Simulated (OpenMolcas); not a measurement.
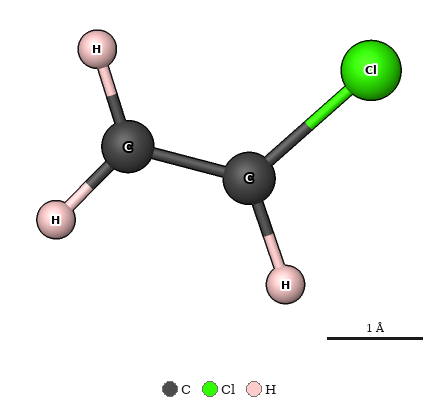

**Figure 1.** The structure as given in the input (ball-and-stick view, seen on its broad side). Bond lengths as drawn: C–C 1.32 Å, C–Cl 1.72 Å and C–H 1.08 to 1.19 Å.

# C2H3Cl: single-point calculation (part 1 of 2)

System: C2H3Cl, SMILES C=CCl.
Method: NEVPT2/ANO-RCC-VDZP, DKH2 (OpenMolcas 26.06).

A bond length was changed on purpose from its optimised value.

**What the program printed**
```
--- Start Module: gateway ---

                                              &GATEWAY

                       available to each process: 1.9 GB of memory, 1 thread

++    Symmetry information:
      ---------------------

                    Character Table for C1

                             E
                    a        1  x, y, xy, Rz, z, xz, Ry, yz, Rx, I
--

++    Basis set information:
      ----------------------

      Basis set label: C.ANO-RCC...3S2P1D.

      Electronic valence basis set:
      ------------------
      Associated Effective Charge   6.000000 au
      Associated Actual Charge      6.000000 au
      Nuclear Model: Point charge

      Shell  nPrim  nBasis  Cartesian Spherical Contaminant
         s      14       3        X
         p       9       2        X
         d       4       1                 X

      Basis set label: CL.ANO-RCC...4S3P1D.

      Electronic valence basis set:
      ------------------
      Associated Effective Charge  17.000000 au
      Associated Actual Charge     17.000000 au
      Nuclear Model: Point charge

      Shell  nPrim  nBasis  Cartesian Spherical Contaminant
         s      17       4        X
         p      12       3        X
         d       5       1                 X

      Basis set label: H.ANO-RCC...2S1P.

      Electronic valence basis set:
      ------------------
      Associated Effective Charge   1.000000 au
      Associated Actual Charge      1.000000 au
      Nuclear Model: Point charge

      Shell  nPrim  nBasis  Cartesian Spherical Contaminant
         s       8       2        X
         p       4       1        X
--

++    Molecular structure info:
      -------------------------

                    ************************************************
                    **** Cartesian Coordinates / bohr, angstrom ****
                    ************************************************

     Center  Label                x              y              z                     x              y              z
        1      C1              -0.955064       0.232279      -1.131825             -0.505398       0.122917      -0.598936
        2      C2               0.632930      -0.171328       0.748471              0.334932      -0.090663       0.396074
        3      CL3              1.613528      -3.134381       1.662740              0.853842      -1.658643       0.879884
        4      H4              -1.750998      -1.297926      -2.231853             -0.926588      -0.686833      -1.181046
        5      H5              -1.489535       2.151277      -1.602537             -0.788228       1.138407      -0.848026
        6      H6               1.537784       1.472664       1.990373              0.813760       0.779300       1.053260

                    ***************************************
                    *    InterNuclear Distances / bohr    *
                    ***************************************

               1 C1            2 C2            3 CL3           4 H4            5 H5            6 H6
    1 C1       0.000000
    2 C2       2.494020        0.000000
    3 CL3      5.073624        3.252252        0.000000
    4 H4       2.045752        3.979280        5.464472        0.000000
    5 H5       2.046896        3.927670        6.944726        3.515879        0.000000
    6 H6       4.183415        2.250286        4.619301        6.026562        4.747018        0.000000

                    *******************************************
                    *    InterNuclear Distances / angstrom    *
                    *******************************************

               1 C1            2 C2            3 CL3           4 H4            5 H5            6 H6
    1 C1       0.000000
    2 C2       1.319779        0.000000
    3 CL3      2.684846        1.721017        0.000000
    4 H4       1.082566        2.105744        2.891674        0.000000
    5 H5       1.083171        2.078434        3.674991        1.860523        0.000000
    6 H6       2.213768        1.190800        2.444429        3.189119        2.512014        0.000000

                    **************************************
                    *    Valence Bond Angles / degree    *
                    **************************************
                          Atom centers                 Phi
                      2 C2       1 C1       4 H4       122.15
                      2 C2       1 C1       5 H5       119.43
                      4 H4       1 C1       5 H5       118.43
                      1 C1       2 C2       6 H6       123.63

           ***************************************************************
           *              Valence Dihedral Angles / degree               *
           ***************************************************************
                    Atom centers                       Phi1     Phi2     Theta
           4 H4       1 C1       2 C2       6 H6        122.15   123.63  -180.00
           5 H5       1 C1       2 C2       6 H6        119.43   123.63     0.00
--

            Nuclear Potential Energy             88.80168870 au

--- Stop Module: gateway /rc=_RC_ALL_IS_WELL_ ---

--- Start Module: seward ---

                                              &SEWARD

                       available to each process: 1.9 GB of memory, 1 thread

               SEWARD will generate:
                  Multipole Moment integrals up to order  2
                  Kinetic Energy integrals
                  Nuclear Attraction integrals (point charge)
                  One-Electron Hamiltonian integrals
                  Velocity integrals
                  Relativistic Douglas-Kroll-Hess integrals:
                    - Parametrization         : EXP
                    - DKH order of Hamiltonian: 2
                    - DKH order of Properties : 0
                         - multipole moment operators
                         - electric potential operators
                         - contact operators
                  Orbital angular momentum around (  0.8201  -1.7184   0.8337 )
                  Velocity quadrupole around (  0.8201  -1.7184   0.8337 )
                  Atomic mean-field integrals
                  Two-Electron Repulsion integrals

                   Integrals are discarded if absolute value <: 1.00E-14
                   Integral cutoff threshold is set to       <: 1.00E-16

            Nuclear Potential Energy             88.80168870 au

      Basis set specifications :
      Symmetry species         a
      Basis functions           61

--- Stop Module: seward /rc=_RC_ALL_IS_WELL_ ---
--- Module seward spent 4 seconds ---

--- Start Module: rasscf ---

                                              &RASSCF

                       available to each process: 1.9 GB of memory, 1 thread

      Header of the ONEINT file:
      --------------------------

      OrdInt status: non-squared

      Cartesian coordinates in angstrom:
      -----------------------------------------------------
      No.  Label        X            Y            Z
      -----------------------------------------------------
       1   C1        -0.50539800   0.12291700  -0.59893600
       2   C2         0.33493200  -0.09066300   0.39607400
       3   CL3        0.85384200  -1.65864300   0.87988400
       4   H4        -0.92658800  -0.68683300  -1.18104600
       5   H5        -0.78822800   1.13840700  -0.84802600
       6   H6         0.81376000   0.77930000   1.05326000
      -----------------------------------------------------
      Nuclear repulsion energy =   88.80168870

++    Wave function specifications:
      -----------------------------

      Number of closed shell electrons          24
      Number of electrons in active shells       8
      Max number of holes in RAS1 space          0
      Max nr of electrons in RAS3 space          0
      Number of inactive orbitals               12
      Number of active orbitals                  8
      Number of secondary orbitals              41
      Spin quantum number                      0.0
      State symmetry                             1
--

++    Orbital specifications:
      -----------------------

      Symmetry species                           1
                                                 a
      Frozen orbitals                            0
      Inactive orbitals                         12
      Active orbitals                            8
      RAS1 orbitals                              0
      RAS2 orbitals                              8
      RAS3 orbitals                              0
      Secondary orbitals                        41
      Deleted orbitals                           0
      Number of basis functions                 61
--

++    CI expansion specifications:
      ----------------------------

      Number of CSFs                          1764
      Number of spin combinations             2485
      Number of determinants                  4900
      Number of root(s) required                 1
      Root chosen for geometry opt.              1
      CI root used                               1

      highest root included in the CI            1
      max. size of the explicit Hamiltonian    200
--

++    Optimization specifications:
      ----------------------------

      RASSCF algorithm: Conventional
      Maximum number of macro iterations       200
      Maximum number of SX iterations          100
      Threshold for RASSCF energy            1.000E-08
      Threshold for max MO rotation          1.000E-01
      Threshold for max BLB element          1.000E-04
      Level shift parameter                  5.000E-01
      Make Quasi-Newton update
--

      The MO-coefficients are taken from the file:
      step2.RasOrb
      Title: RASSCF average (pseudo-natural) orbitals

      Total molecular charge    0.00

      ************************************************************************************************************************
      *                                            Wave function control section                                             *
      ************************************************************************************************************************

                                         RASSCF iterations: Energy and convergence statistics
                                         ----------------------------------------------------

          iter iter root      energy       change     param      element    value   shift minimum  type update hh:mm:ss
 Nr of preliminary CI iterations:   4
        1   1    8    1  -538.51784397    0.00E+00  -7.84E-03   10  45 1 -2.10E-02*  0.08   0.00    SX    NO    0:00:00
        2   1    8    1  -538.51958210   -1.74E-03* -1.73E-03   10  28 1  4.56E-03*  0.08   0.00    SX    NO    0:00:00
        3   1    7    1  -538.51969828   -1.16E-04* -9.61E-04   10  28 1  1.22E-03*  0.08   0.00    SX    NO    0:00:00
        4   4    7    1  -538.51973002   -3.17E-05* -1.08E-03   16  36 1  6.95E-04*  0.08   0.00    SX    NO    0:00:00
        5   3    7    1  -538.51973527   -5.25E-06* -4.58E-03   10  37 1 -8.26E-04*  0.08   1.44    QN   YES    0:00:00
        6   5    7    1  -538.51973030    4.97E-06* -1.79E-03   16  36 1 -1.37E-03*  0.08   0.44    LS   YES    0:00:00
        7   4    6    1  -538.51973796   -7.66E-06* -2.65E-03   16  36 1 -7.81E-04*  0.08   2.50    LS   YES    0:00:00
        8   4    7    1  -538.51973582    2.14E-06* -1.84E-03   10  37 1 -1.16E-03*  0.08   0.41    QN   YES    0:00:00
        9   4    6    1  -538.51973966   -3.84E-06* -8.83E-04   10  37 1 -2.24E-04*  0.08   1.29    QN   YES    0:00:00
       10   3    6    1  -538.51974018   -5.20E-07* -2.84E-03   10  37 1 -2.47E-04*  0.08   1.47    QN   YES    0:00:00
       11   4    6    1  -538.51974015    3.33E-08* -9.48E-04   10  37 1  3.19E-04*  0.08   0.52    LS   YES    0:00:00
       12   4    5    1  -538.51974052   -3.78E-07* -1.41E-03   10  21 1 -7.51E-05   0.08   2.50    LS   YES    0:00:00
       13   4    6    1  -538.51974041    1.18E-07* -6.52E-04   10  37 1 -2.22E-04*  0.08   0.40    QN   YES    0:00:00
       14   3    5    1  -538.51974061   -2.01E-07* -2.23E-04   16  36 1 -3.88E-05   0.08   1.34    QN   YES    0:00:00
       15   3    5    1  -538.51974064   -3.40E-08*  3.11E-04   12  30 1  1.98E-05   0.08   1.52    QN   YES    0:00:00
       16   3    5    1  -538.51974065   -1.35E-08*  8.90E-05   10  37 1  2.05E-05   0.08   0.93    QN   YES    0:00:00
       17   1    4    1  -538.51974066   -3.54E-09   1.46E-04   16  36 1  9.94E-06   0.08   2.50    QN   YES    0:00:00
      Convergence after 17 iterations
       18   2    4    1  -538.51974066   -3.18E-09   1.46E-04   12  30 1 -4.68E-06   0.08   2.50    QN   YES    0:00:00

      ************************************************************************************************************************
                                                      Wave function printout:
                       occupation of active orbitals, and spin coupling of open shells (u,d: Spin up or down)
      ************************************************************************************************************************

      Note: transformation to natural orbitals
      has been made, which may change the order of the CSFs.

      printout of CI-coefficients larger than  0.05 for root  1
      energy=    -538.519741
      conf/sym  11111111     Coeff  Weight
             1  22220000   0.96680 0.93471
            23  22200020  -0.16910 0.02860
            31  22udu0d0  -0.07109 0.00505
           117  02220002  -0.08880 0.00789
           152  uu220d0d   0.05504 0.00303

      Natural orbitals and occupation numbers for root  1
      sym 1:   1.969603   1.986472   1.983153   1.927318   0.016419   0.011821   0.074758   0.030456

      ************************************************************************************************************************
      *                                                    Final results                                                     *
      ************************************************************************************************************************

++    Final optimization conditions:
      ------------------------------

      Average CI energy                            -538.51974066
      RASSCF energy for state  1                   -538.51974066
      Super-CI energy                                -0.00000000
      RASSCF energy change                            0.00000000
      Max change in MO coefficients               1.220E-04
      Max non-diagonal density matrix element     1.463E-04
      Maximum BLB matrix element                 -4.684E-06
      (orbital pair  12,  30 in symmetry   1)
      Norm of electronic gradient            1.375E-05
--

      Final state energy(ies):
      ------------------------
```

The OpenMolcas run behind this (6 atoms in its input) took 9.6 s of wall time on one thread of Arm Neoverse V1. Command: `pymolcas step15.inp > step15.log`. The host was shared with other jobs.
